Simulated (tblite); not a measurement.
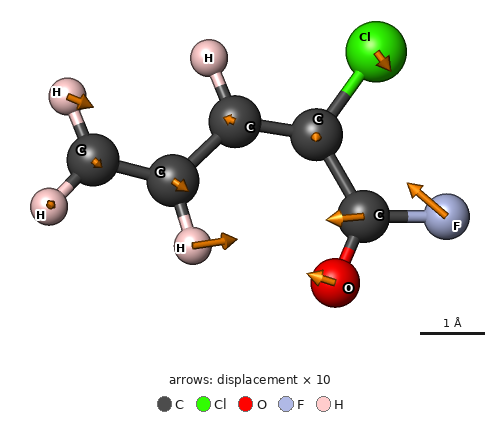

A relaxation of C$_{5}$H$_{4}$ClFO. The starting structure is drawn; orange arrows show the displacements, magnified 10 times. The two geometries are superimposed by the best rigid fit.

The picture is a ball-and-stick view, seen at a tilt.

Level of theory: GFN2-xTB geometry optimisation, gas phase in tblite 0.8.0. 

What did the optimiser do to the structure, and how much energy did it gain?

The atom that moves furthest after the best rigid fit is the F atom (0.083 Å). By element the largest moves are F 0.083 Å, H 0.077 Å, C 0.064 Å, O 0.049 Å, Cl 0.040 Å. Near-neighbour distances that change, for instance: C–C 1.495 → 1.462 Å, C–O 1.215 → 1.187 Å, C–C 1.334 → 1.352 Å, C–H 1.090 → 1.076 Å. Bond angles that change, for instance: C–C–F 116.8° → 112.2°, C–C–H 117.6° → 120.8°, C–C–H 113.2° → 116.2°. Over 32 geometry steps the energy falls by 2.84 kcal/mol.
